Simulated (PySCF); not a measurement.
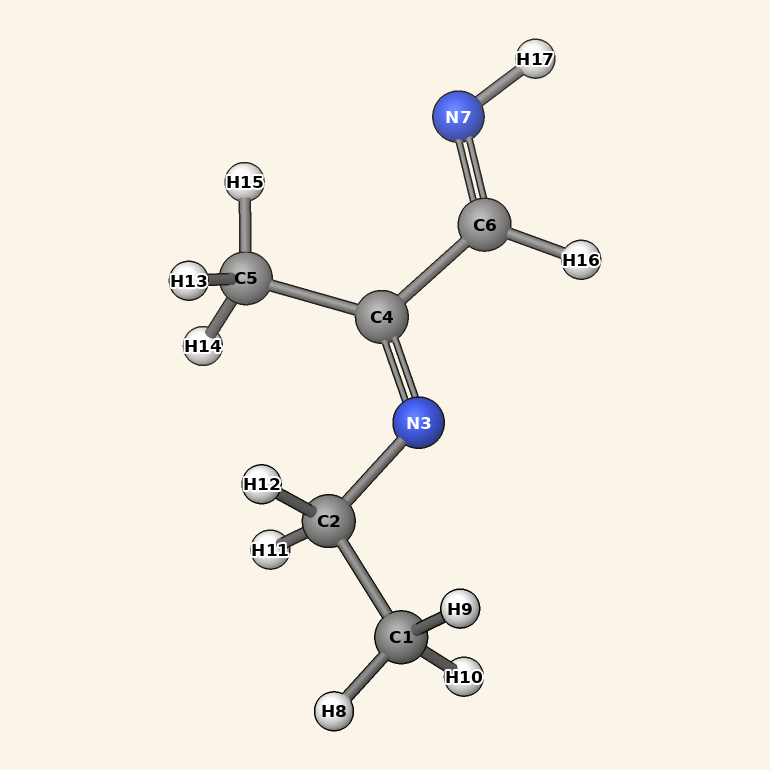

The computed structure is the end point of a GFN2-xTB optimisation. No frequency run is at hand to confirm it as a minimum. Electric field gradients from the ground-state density, PBE0/pcSseg-1 (PySCF 2.14.0), non-relativistic apart from any core potentials.

Give the largest field-gradient component, the quadrupole coupling constant and the asymmetry for 14N at N3 (Q = 20.44 mb), 14N at N7 (Q = 20.44 mb).

```tsv
atom	V_zz (a.u.)	e²qQ/h (MHz)	η
N3	−1.095	−5.26	0.38
N7	−1.033	−4.96	0.45
```

Time and hardware: the PBE0/pcSseg-1 NMR shielding run behind this (17 atoms in its input) took 43 s of wall time on one thread of Intel Xeon at 2.7 GHz, with a peak memory of 0.74 GiB. The host was shared, so the time is rough.
